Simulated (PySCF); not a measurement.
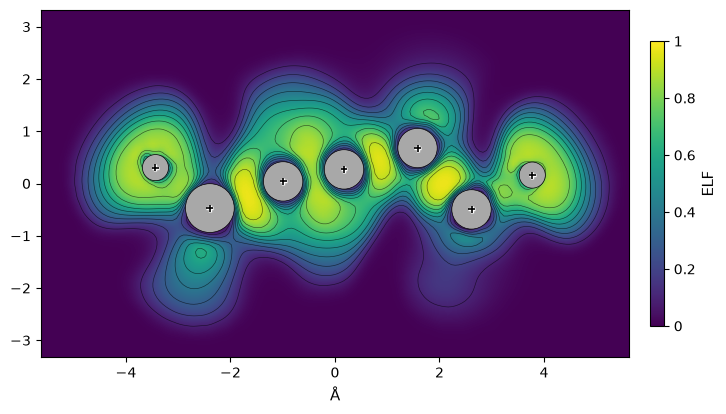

The electron localisation function on a plane through atoms (crosses mark nuclei in the plane; grey discs cover the cores).

The calculation used PySCF, PBE0/pcSseg-1, SCF density, gas phase, non-relativistic.

Candidates:
A. C7H18P (SMILES CCC[PH2+]C(C)(C)C) (charge +1)
B. C4H2BF5 (SMILES FB(F)C#CCC(F)(F)F)
C. C5H14N2Si (SMILES C[SiH](C)N(N)C1CC1)

**Which system is this?**

Candidate B: C4H2BF5 on the plane of atoms C5, C6 and C7, which holds F, B and C. C–C (1.19 Å): the ELF peaks at about 0.85 between the atoms: a multiple bond. B–F (1.34 Å): the ELF peaks at about 0.85 between the atoms; a shared but strongly polarised pair.

Run times: 3 timed runs behind this (PBE0/pcSseg-1 NMR shielding; inputs of 12 to 26 atoms) took 34 to 63 s of wall time each, on one thread of Arm Neoverse V1. The hosts were shared with other jobs, which can slow a run.
